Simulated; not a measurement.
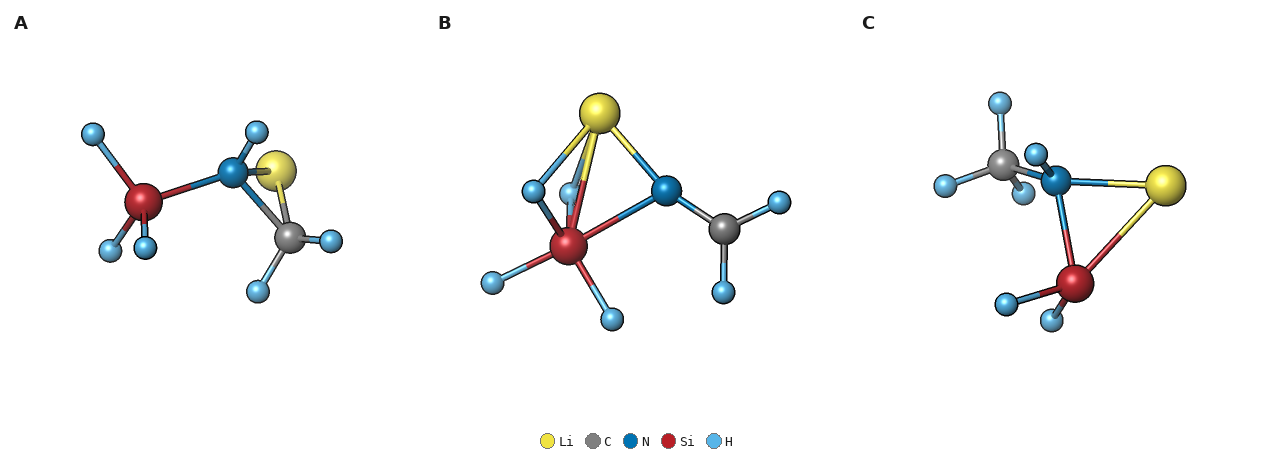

3 stationary structures of one formula. Geometries: PBE0-D4/def2-TZVP. Electronic energies: RHF-CCSD(T) (frozen core)/def2-TZVPP, without zero-point energy. No frequency run is at hand to confirm each as a minimum. Each is one conformer, not always the lowest.

Which is lowest in energy, and by how much?

C is lowest; A lies 13.0 kcal/mol above it, B lies 18.2 kcal/mol above it.

Time and hardware: 3 timed runs behind this (CCSD(T)/def2-TZVPP; inputs of 10 atoms) needed 69 to 71 s of wall time each, on 2 threads of Arm Neoverse V2. The hosts were shared, and the program was a development build.
